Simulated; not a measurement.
## Electronic structure of CH₇BSSi (SMILES CSB[SiH3]) in real space

Input

```
crystal:
  periodic: [false, false, false]
  atoms:
    - {symbol: C, position_ang: [-0.937432, 1.975930, 1.004647]}
    - {symbol: S, position_ang: [0.393273, 1.127432, 0.118199]}
    - {symbol: B, position_ang: [-0.110367, -0.532309, -0.084008]}
    - {symbol: Si, position_ang: [1.133984, -1.786993, -1.037894]}
    - {symbol: H, position_ang: [-1.304860, 2.796929, 0.389239]}
    - {symbol: H, position_ang: [-0.540388, 2.379928, 1.935731]}
    - {symbol: H, position_ang: [-1.744999, 1.278016, 1.215662]}
    - {symbol: H, position_ang: [-1.171103, -0.882009, 0.344152]}
    - {symbol: H, position_ang: [0.460082, -2.359640, -2.238313]}
    - {symbol: H, position_ang: [2.393316, -1.128894, -1.481992]}
    - {symbol: H, position_ang: [1.493894, -2.925490, -0.144922]}
basis:
  gaussian: {orbitals: def2-TZVPP}
hamiltonian: {xc: pbe0, dispersion: d4}
output: {orbitals: {seedname: orbitals}}
```

Launched as:

```sh
dft run in.yaml --threads 2 --pin off --events-out ev --progress --plain --max-ram 4352MiB
```

Geometry: PBE0-D4/def2-TZVP.

The calculation used RKS PBE0-D4/def2-TZVPP.

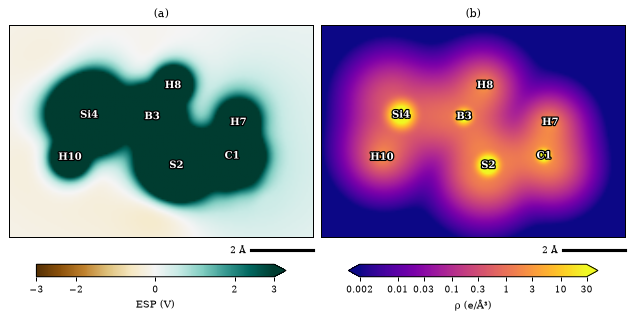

Figure 1. (a) molecular electrostatic potential; (b) electron density on the plane of atoms S2, B3 and H8.

> What does the map show?

- The plane passes through C, S, B, Si and H nuclei.
- B–S (1.75 Å): ρ is about 1.3 e/Å³ halfway.
- C–S (1.81 Å): the density is about 1.2 e/Å³ at the midpoint.
- Si–B (2.01 Å): ρ is about 0.8 e/Å³ halfway.
- C–H (1.09 Å): ρ at the midpoint is about 2 e/Å³.
- B–H (1.20 Å): the density is about 1.3 e/Å³ at the midpoint.
- In this plane, outside the dense part of the molecule, the potential is most negative (−0.5 V) near S2.

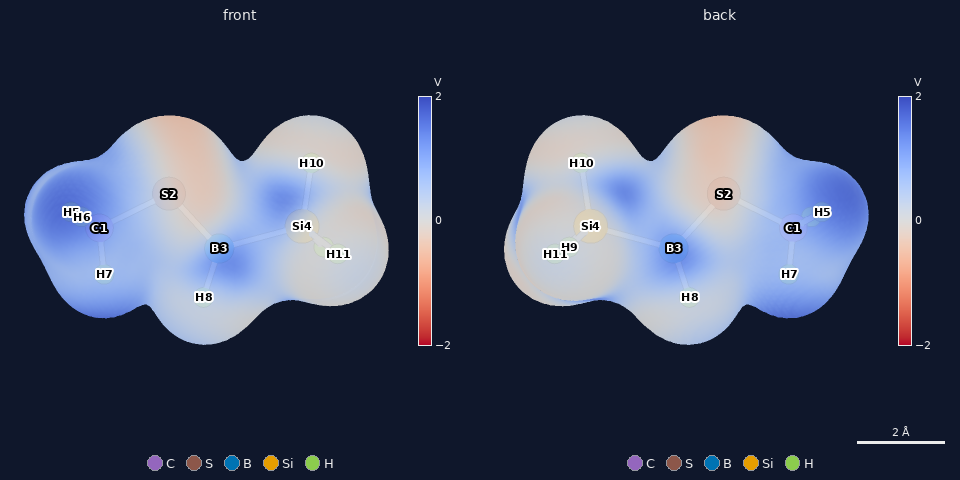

Figure 2. The electrostatic potential painted on the density surface at 0.004 e/bohr³, seen from the front and from behind; red is negative and blue positive.

> Where is the surface potential most negative and most positive?

The most negative region (about −0.4 V, or −9 kcal/mol for a unit charge) lies over S2, the most positive (about +1.6 V, or +37 kcal/mol for a unit charge) over H5, H6 and H7.

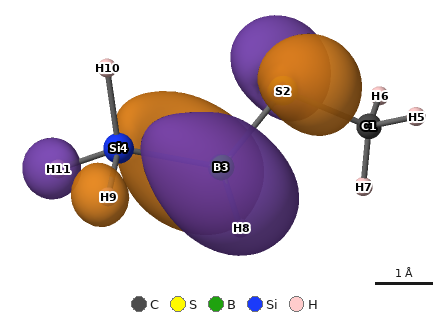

Figure 3. One frontier orbital at ±0.1 Å⁻³ᐟ² (orange and purple are the two phases), seen at an oblique angle.

> Which orbital is it: HOMO or LUMO?

The LUMO, at −1.54 eV. Its weight (Hirshfeld) is mainly on B3 (about 45 %), S2 (about 25 %) and Si4 (about 15 %).

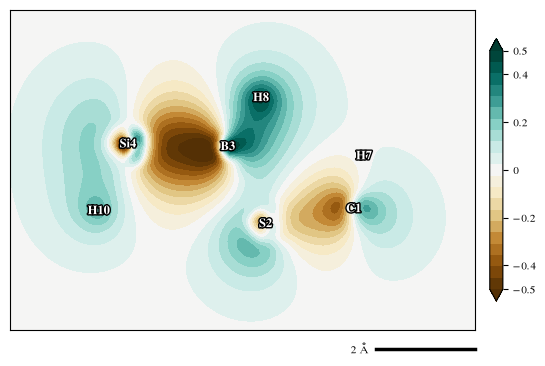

Figure 4. The HOMO−1 on the plane of atoms C1, S2 and B3 (values in Å⁻³ᐟ²; the overall sign is arbitrary).

> Where does this orbital lie, and at what energy?

By Hirshfeld shares it lies mainly on Si4 (about 30 %), B3 (about 30 %), S2 (about 10 %), H8 (about 10 %) and C1 (about 5 %). Its energy is −8.17 eV.

Time and hardware: the PBE0-D4/def2-TZVPP single point behind this (11 atoms in its input) took 4.5 s of wall time on 2 threads of Arm Neoverse V2. The host was shared with other jobs. The program was a development build.
